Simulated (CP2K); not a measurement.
# CH4AlN (SMILES [CH2]1[NH][AlH]1), step by step

Wanted: a geometry optimisation (GFN2-xTB), then a short trajectory (GFN2-xTB) of CH4AlN. 

The calculation is run with CP2K 2026.2.

1 further run of the same task is left out (set aside as unsound or not needed).

## Step 1: The system as given

CH4AlN has 7 atoms, charge 0, and is taken as a singlet. SMILES: `[CH2]1[NH][AlH]1`. The shape comes from GFN2-xTB, which is rough for such elements, and wasn't checked as a minimum. The run starts from this shape.

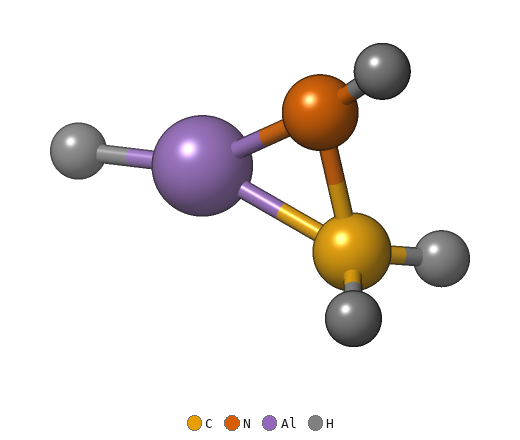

Viewed from a chosen angle; carbon amber, nitrogen orange, aluminium purple, hydrogen grey.

## Step 2: A structure relaxation at GFN2-xTB (run 1)

Input file molecule.xyz:

```xyz
7

C     -0.517890    -0.020150    -0.640660
N     -0.188350     0.490850     0.806340
Al     1.124820    -0.508400     0.244280
H     -1.412790    -0.642830    -0.675750
H     -0.615380     0.791140    -1.363180
H     -0.881950     1.084740     1.239310
H      2.491530    -1.195350     0.389660
```

Input file run.inp:

```
&GLOBAL
  PROJECT run
  RUN_TYPE GEO_OPT
  PRINT_LEVEL LOW
&END GLOBAL

&MOTION
  &GEO_OPT
    OPTIMIZER BFGS
    MAX_ITER 100
    MAX_FORCE 4.5E-04
    RMS_FORCE 3.0E-04
  &END GEO_OPT
  &PRINT
    &TRAJECTORY
      &EACH
        GEO_OPT 1
      &END EACH
    &END TRAJECTORY
    &FORCES ON
      &EACH
        GEO_OPT 1
      &END EACH
    &END FORCES
    &RESTART OFF
    &END RESTART
    &RESTART_HISTORY OFF
    &END RESTART_HISTORY
  &END PRINT
&END MOTION

&FORCE_EVAL
  METHOD Quickstep
  &DFT
    &QS
      METHOD XTB
      EPS_DEFAULT 1.0E-10
      &XTB
        GFN_TYPE TBLITE
        &TBLITE
          METHOD GFN2
        &END TBLITE
        CHECK_ATOMIC_CHARGES F
      &END XTB
    &END QS
    &POISSON
      PERIODIC NONE
      POISSON_SOLVER ANALYTIC
    &END POISSON
    &SCF
      SCF_GUESS ATOMIC
      EPS_SCF 1.0E-07
      MAX_SCF 150
      ADDED_MOS 8
      &DIAGONALIZATION
        ALGORITHM STANDARD
      &END DIAGONALIZATION
      &MIXING
        METHOD DIRECT_P_MIXING
        ALPHA 0.4
      &END MIXING
      &SMEAR ON
        METHOD FERMI_DIRAC
        ELECTRONIC_TEMPERATURE [K] 300
      &END SMEAR
    &END SCF
    &PRINT
      &MOMENTS
        PERIODIC F
        REFERENCE COM
        MAX_MOMENT 1
      &END MOMENTS
      &MULLIKEN OFF
      &END MULLIKEN
      &HIRSHFELD OFF
      &END HIRSHFELD
    &END PRINT
  &END DFT
  &SUBSYS
    &CELL
      ABC 13.9 12.3 12.6
      PERIODIC NONE
    &END CELL
    &TOPOLOGY
      COORD_FILE_NAME molecule.xyz
      COORD_FILE_FORMAT XYZ
      &CENTER_COORDINATES
      &END CENTER_COORDINATES
    &END TOPOLOGY
  &END SUBSYS
&END FORCE_EVAL
```

Started as:

```console
$ OMP_NUM_THREADS=1 cp2k.psmp run.inp > run.out
```

The log of the run:

```text
CP2K| version string:                                       CP2K version 2026.2
[...]
 GLOBAL| Method name                                                        CP2K
[...]
 GLOBAL| Run type                                                        GEO_OPT
[...]
                             - Atoms:                                          7
[...]
                             - Spherical basis functions:                     21
[...]
 Number of electrons:                                                         16
[...]
  *** SCF run converged in    21 steps ***
[...]
 ENERGY| Total FORCE_EVAL ( QS ) energy [hartree]             -8.092891865320675
[...]
 OPT| Step number                                                              0
[...]
 OPT| Total energy [hartree]                                       -8.0928918653
[...]
 OPT| Step number                                                              1
[...]
 OPT| Total energy [hartree]                                       -8.0928919844
[...]
 ***                    GEOMETRY OPTIMIZATION COMPLETED                      ***
[...]
  *** SCF run converged in     1 steps ***
[...]
  Fermi energy:                                                -0.29087540714774
[...]
 TB_DIPOLE| Moment [Debye]          0.82376067      -0.59907643      -0.29496019
 TB_DIPOLE| Derivative [a.u.]       0.00000000       0.00000000       0.00000000
 ENERGY| Total FORCE_EVAL ( QS ) energy [hartree]             -8.092891984377180
[...]
```

Run time: 1.1 s. Hardware: 1 thread of Intel Xeon Platinum 8375C at 2.90GHz (Ice Lake), shared host; peak memory 0.19 GiB.

## Step 3: Molecular dynamics at GFN2-xTB (LANGEVIN dynamics) (run 2)

Input file molecule.xyz:

```xyz
7

C      5.892486     6.185477     5.721566
N      6.222500     6.696086     7.168626
Al     7.535525     5.697091     6.606027
H      4.997900     5.562381     5.685968
H      5.795266     6.996217     4.998381
H      5.528672     7.290005     7.601305
H      8.902050     5.009879     6.751671
```

Input file calc.inp:

```
&FORCE_EVAL
  METHOD QUICKSTEP
  &DFT
    CHARGE 0
    MULTIPLICITY 1
    &QS
      METHOD XTB
      EPS_DEFAULT 1.0E-10
      &XTB
        GFN_TYPE TBLITE
        &TBLITE
          METHOD GFN2
        &END
        CHECK_ATOMIC_CHARGES F
      &END
    &END
    # cluster boundary conditions
    &POISSON
      PERIODIC NONE
      POISSON_SOLVER ANALYTIC
    &END
    # self-consistent field
    &SCF
      SCF_GUESS ATOMIC
      EPS_SCF 1.0E-07
      MAX_SCF 150
      ADDED_MOS 8
      &DIAGONALIZATION
        ALGORITHM STANDARD
      &END
      &MIXING
        METHOD DIRECT_P_MIXING
        ALPHA 0.4
      &END
      &SMEAR ON
        METHOD FERMI_DIRAC
        ELECTRONIC_TEMPERATURE [K] 300
      &END
    &END
    &PRINT
      &MOMENTS
        PERIODIC F
        REFERENCE COM
        MAX_MOMENT 1
      &END
      &MULLIKEN OFF
      &END
      &HIRSHFELD OFF
      &END
    &END
  &END
  # structure
  &SUBSYS
    &CELL
      ABC [angstrom] 13.9 12.3 12.6
      PERIODIC NONE
    &END
    &TOPOLOGY
      COORD_FILE_NAME molecule.xyz
      COORD_FILE_FORMAT XYZ
      &CENTER_COORDINATES
      &END
    &END
  &END
&END
&MOTION
  &MD
    ENSEMBLE LANGEVIN
    STEPS 80
    TIMESTEP 0.5
    TEMPERATURE 100
    &LANGEVIN
      GAMMA 0.01
    &END
  &END
  &PRINT
    &TRAJECTORY
      &EACH
        MD 1
      &END
    &END
    &FORCES ON
      &EACH
        MD 1
      &END
    &END
    &RESTART OFF
    &END
    &RESTART_HISTORY OFF
    &END
  &END
&END
&GLOBAL
  PROJECT_NAME calc
  RUN_TYPE MD
  PRINT_LEVEL LOW
  SEED 7747
&END
```

Started as:

```console
$ OMP_NUM_THREADS=1 cp2k.psmp -i calc.inp -o calc.out
```

The log of the run:

```text
CP2K| version string:                                       CP2K version 2026.2
[...]
 GLOBAL| Method name                                                        CP2K
[...]
 GLOBAL| Run type                                                             MD
[...]
                             - Atoms:                                          7
[...]
                             - Spherical basis functions:                     21
[...]
 Number of electrons:                                                         16
[...]
  *** SCF run converged in    21 steps ***
[...]
 ENERGY| Total FORCE_EVAL ( QS ) energy [hartree]             -8.092891984431738
[...]
 MD| Step number                                                               1
[...]
  *** SCF run converged in    12 steps ***
[...]
  Fermi energy:                                                -0.28954088057063
[...]
 TB_DIPOLE| Moment [Debye]          0.76105121      -0.41394615      -0.45643151
 TB_DIPOLE| Derivative [a.u.]      -0.00007770       0.00002170       0.00004677
 ENERGY| Total FORCE_EVAL ( QS ) energy [hartree]             -8.091816898240328
[...]
 MD| Temperature [K]                             102.757542            91.736241
[...]
```

It took 4.5 s on 1 thread of Intel Xeon Platinum 8375C at 2.90GHz (Ice Lake), shared host; peak memory 0.19 GiB.

The path in brief:

| step | potential energy change (eV) | largest force (eV/Å) | temperature (K) |
| --- | --- | --- | --- |
| 0 | 0.0000 | 0.0037 | 100 |
| 4 | 0.0060 | 0.4651 | 81 |
| 8 | 0.0150 | 0.8139 | 73 |
| 12 | 0.0305 | 0.9537 | 61 |
| 16 | 0.0418 | 1.0012 | 62 |
| 20 | 0.0413 | 1.0765 | 75 |
| 24 | 0.0437 | 1.2351 | 82 |
| 28 | 0.0433 | 1.2850 | 94 |
| 32 | 0.0383 | 0.8235 | 91 |
| 36 | 0.0457 | 0.6898 | 70 |
| 40 | 0.0370 | 0.7326 | 95 |
| 44 | 0.0347 | 0.6474 | 117 |
| 48 | 0.0515 | 0.8117 | 106 |
| 52 | 0.0467 | 0.5732 | 111 |
| 56 | 0.0466 | 1.1124 | 114 |
| 60 | 0.0492 | 1.4629 | 89 |
| 64 | 0.0347 | 0.7806 | 100 |
| 68 | 0.0389 | 0.8060 | 90 |
| 72 | 0.0262 | 0.4105 | 121 |
| 76 | 0.0284 | 0.7204 | 109 |
| 80 | 0.0293 | 0.5688 | 103 |

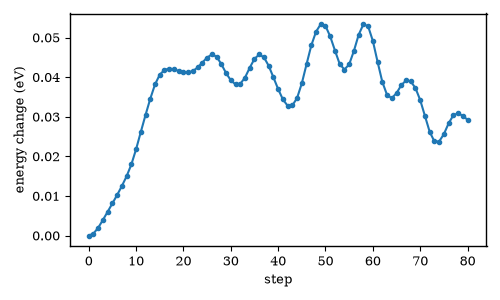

Energy along the run.

## Step 4: Outcome

```
                                                  quantity        value
                  run 1, GFN2-xTB: total energy at the end  -8.09289 Eh
run 1, GFN2-xTB: dipole moment (from atomic charges alone)       1.06 D
       run 2, GFN2-xTB: potential energy of the last frame  -8.09182 Eh
```

**Reading.** The dipole (run 1, GFN2-xTB) comes from point charges on the atoms alone, without atomic dipoles, so it is partial. The optimisation (run 1, GFN2-xTB) took 1 steps and changed the energy by -0.000 eV. The run spans only 40 fs, so it is not equilibrated: the temperature averages 103 K over its second half, against 100 K at the start.
